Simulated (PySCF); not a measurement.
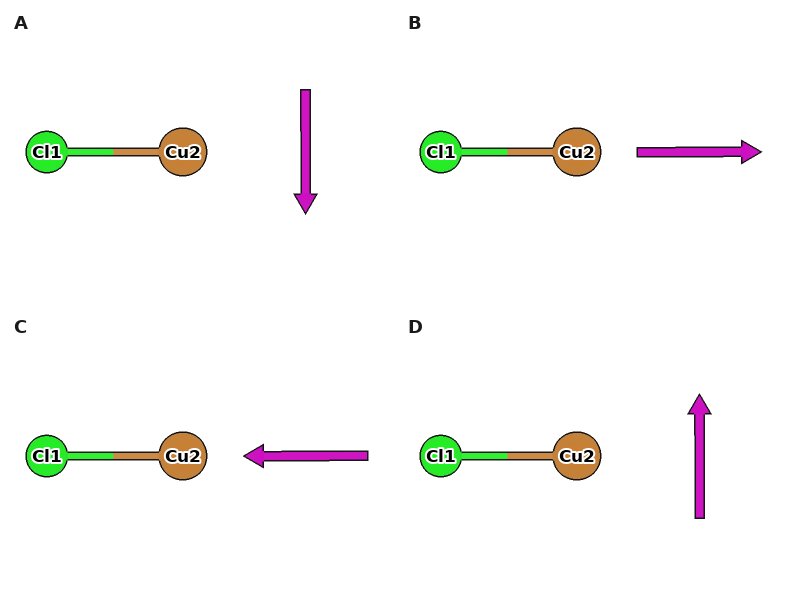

The same molecule four times, each with an arrow. Charge 0, singlet. The geometry was computed by an optimisation with GFN2-xTB. No frequency run is at hand to confirm it as a minimum. Properties computed with B3LYP/def2-SVPD, gas phase (PySCF 2.14.0).

> Which arrow points along the dipole moment, from the negative to the positive end?

B. The dipole moment is 5.33 D; it points from the side of Cl1 to the side of Cu2 (the outermost atoms at the two ends).

The geometry is semi-empirical. Around Cu such bond lengths and angles can be off by a tenth of an ångström or more and by several degrees, and values that hang on the shape move with them.

The TDDFT B3LYP/def2-SVPD run behind this (2 atoms in its input) took 3 s of wall time on one thread (processor not recorded).
